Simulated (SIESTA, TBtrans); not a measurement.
# Transport through 15 atomic layers of Ge(001) between NiSi2(001) leads (relaxed at zero bias, lead layers held), part 3 of 3

Which level of theory is enough for the transmission of 15 atomic layers of Ge(001) between NiSi2(001) leads (relaxed at zero bias, lead layers held)? The current runs along the third cell vector; the first and last atoms are layers of the leads.

SIESTA 5.4.2 and TBtrans 5.4.2; PBE, numerical atomic orbitals (DZP), PseudoDojo norm-conserving files converted to PSML; other levels are named step by step (the session's first sound run).

So far, conductance (G₀): step 5 (T(E) at 0 V, case PBE, DZP, periodic) 0.0706. Also open channels of the lead: step 5 0.828.

## Step 7: Transmission at zero bias, case basis SZP

This step: PBE, numerical atomic orbitals (SZP), PseudoDojo norm-conserving files converted to PSML; Hamiltonian of the periodic cell between leads' self-energies (TBtrans 5.4.2).

TBT.fdf

```
TS.Voltage 0 eV
TBT.HS DEV.TSHS
%block TBT.k
  8 0 0 0.0
  0 8 0 0.0
  0 0 1 0.0
%endblock TBT.k
%block TBT.Contour.line
  from -1.02 eV to 1.02 eV
  delta 0.04 eV
  method mid-rule
%endblock TBT.Contour.line
TBT.T.Bulk true
TBT.DOS.Gf true
TBT.T.Eig 3
TBT.Elecs.Eta 0.0001 eV
%include DEV.fdf
```

Command:

```console
$ OMP_NUM_THREADS=1 mpirun -n 4 tbtrans TBT.fdf > szp.tbt0.out
```

The log of the run:

```text
[set-up: chosen lines alone; mixer, timer, moment and ruler lines and repeats of a warning are left out throughout]
                           *  WELCOME TO TBtrans  *
reinit: Reading from file TBT.fdf
reinit: System Label: DEV
tbt: Number of transport k-points = 34
tbt: Electronic temperature (reference)             =  300.0000 K
tbt: No applied bias
tbt:           >> Electrodes <<
tbt: >> Left
tbt:   Chemical shift                               =    0.000000 eV
tbt:   Electronic temperature                       =  300.000000 K
[...]
tbt:   Electronic temperature                       =  300.000000 K
tbt:   Electrode self-energy imaginary Eta          =  0.1000E-03 eV
ts:              >> TBtrans contour <<
 Left principal cell is perfect!
 Right principal cell is perfect!
Region (29): [A]-device
  [ 13 -- 41 ]
  [ 1 -- 12 ]
  [ 13 -- 19 ]
  [ 42 -- 53 ]
  [ 34 -- 41 ]
Region (6): [TRI] device region
tbt: [memory] sum of electrode and sparse: 19.593 MB
tbt: Estimated file size of DEV.TBT.nc: 4.017 MB
[...]
Currents (ensure entire Fermi function window):
Left -> Right, V [V] / I [A]:  0.00000     V /  0.00000     A
Left -> Right, V [V] / P [W]:  0.00000     V /  0.00000     W
```

Run time: 75 s. Hardware: 4 MPI ranks of Arm Neoverse V1, shared host; peak memory 0.25 GiB.

This step gave:

```yaml
transmission_at_the_fermi_level: 0.06741
open_channels_of_the_lead: 0.8275
conductance: 0.06750 G₀
conductance_per_area: 3.53e13 S/m²
thermopower: 41.55 μV/K
```

One spin. Transmission against energy, zero at the Fermi level:

| energy (eV) | transmission |
| --- | --- |
| -1.000 | 0.318 |
| -0.880 | 0.274 |
| -0.760 | 0.238 |
| -0.640 | 0.160 |
| -0.520 | 0.103 |
| -0.480 | 0.119 |
| -0.400 | 0.0945 |
| -0.280 | 0.111 |
| -0.240 | 0.133 |
| -0.160 | 0.108 |
| -0.040 | 0.0865 |
| 0.000 | 0.0674 |
| 0.040 | 0.0504 |
| 0.160 | 0.0198 |
| 0.280 | 0.0161 |
| 0.400 | 0.0534 |
| 0.520 | 0.0241 |
| 0.560 | 0.0645 |
| 0.640 | 0.0550 |
| 0.760 | 0.107 |
| 0.880 | 0.0927 |
| 1.000 | 0.156 |

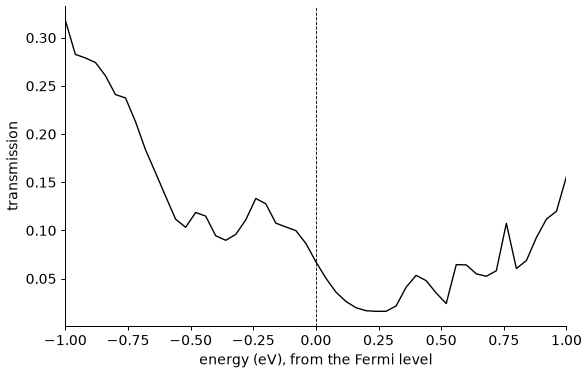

Transmission against energy.

The conductance is 0.0675 G0, 4.5 % under that of the case PBE, DZP, periodic. The largest eigenchannels at the Fermi level pass 0.053, 0.013 and 0.0017 (means over the transverse mesh). The thermopower is positive, since T(E) falls through the Fermi level. Per area that is a resistance of 0.0283 Ω µm², or 26.1 fΩ m² once the contact resistance of the lead's 0.8569 channels (thermal mean) is taken off.

## Step 8: Levels compared

This step: transmission of one junction over levels of basis, functional and code, with cost (SIESTA post-processed).

The levels are set side by side. They share one geometry, unless a row names other leads, so they differ by the settings that each row names.

Times from shared hosts. Ladder, by row:

| level | program | T at E_F, sum over listed spins | conductance (G0) | r.m.s. of T(E) from the first row | core-minutes, all zero-bias steps |
| --- | --- | --- | --- | --- | --- |
| PBE, DZP, periodic | TBtrans | 0.07135 | 0.07065 | 0 | 118.2 |
| basis SZP | TBtrans | 0.06741 | 0.0675 | 0.01958 | 57.83 |

1e-10 stands for smaller values and for energies where a level's lead has no channel. Transmission against energy, zero at the Fermi level:

| energy (eV) | PBE, DZP, periodic | basis SZP |
| --- | --- | --- |
| -1.000 | 0.309 | 0.318 |
| -0.880 | 0.281 | 0.274 |
| -0.760 | 0.232 | 0.238 |
| -0.720 | 0.264 | 0.213 |
| -0.640 | 0.165 | 0.160 |
| -0.520 | 0.0958 | 0.103 |
| -0.440 | 0.128 | 0.115 |
| -0.400 | 0.0996 | 0.0945 |
| -0.280 | 0.116 | 0.111 |
| -0.200 | 0.139 | 0.128 |
| -0.160 | 0.119 | 0.108 |
| -0.040 | 0.0887 | 0.0865 |
| 0.000 | 0.0713 | 0.0674 |
| 0.040 | 0.0531 | 0.0504 |
| 0.160 | 0.0228 | 0.0198 |
| 0.280 | 0.0225 | 0.0161 |
| 0.400 | 0.0742 | 0.0534 |
| 0.520 | 0.0247 | 0.0241 |
| 0.640 | 0.0578 | 0.0550 |
| 0.760 | 0.0633 | 0.107 |
| 0.880 | 0.157 | 0.0927 |
| 1.000 | 0.229 | 0.156 |

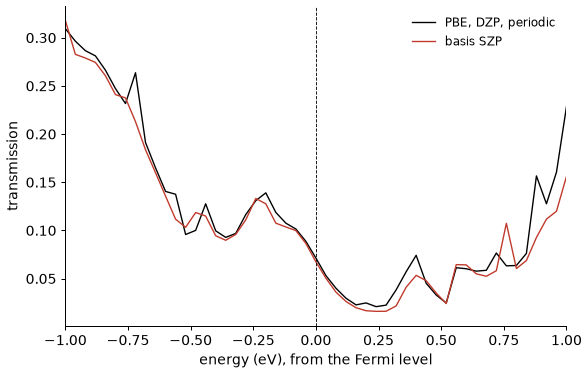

Transmission against energy.

## Step 9: Outcome

| Item | Value |
| --- | --- |
| conductance, PBE, DZP, periodic | 0.0706 G₀ |
| conductance, basis SZP | 0.0675 G₀ |
| largest force component left on a free atom in the relaxation shown, at its settings | 0.0847 eV/Å |

**Reading.** The conductance is 0.0706 G0 by PBE, DZP, periodic and spans 0.0675 (basis SZP) to 0.0706 G0 (PBE, DZP, periodic) over the 2 levels of the ladder counted here; side tests aren't counted. So the choice hardly matters here. In the case PBE, DZP, periodic the junction passes 7.6 % of what the lead's channels allow. Among rungs that give a conductance the cost spans 58 to 118 core-minutes on shared hosts, where costs within about 30 % count as alike and the number of cycles enters too; among the ladder's rungs the cheapest within 10 % of the conductance by PBE, DZP, periodic is basis SZP, a match at the Fermi level that need not hold over the whole curve. The transverse mesh and the energy step were not refined, so the conductance is not shown to be converged. The barrier is strained to the lead's lattice, with one termination and registry; semilocal functionals give it too small a gap. Of the session's 8 records, 1 is not shown: repeated electrode runs and relaxations, cycles of the same form as earlier ones, some side tests of settings, or summaries that rest on unsound runs.

[Logs are printed without paths, hosts, clocks, repeated set-up lines and the standing remarks that a program may print on its own settings, such as how far it seeks lower states.]

[Hosts, paths, dates, database ids (printed as entryN), source tags and the programs' standing remarks are cut or masked in the printed files.]

[The hand estimate by Mott's formula is printed only where it lies within 25 % of the full integral.]
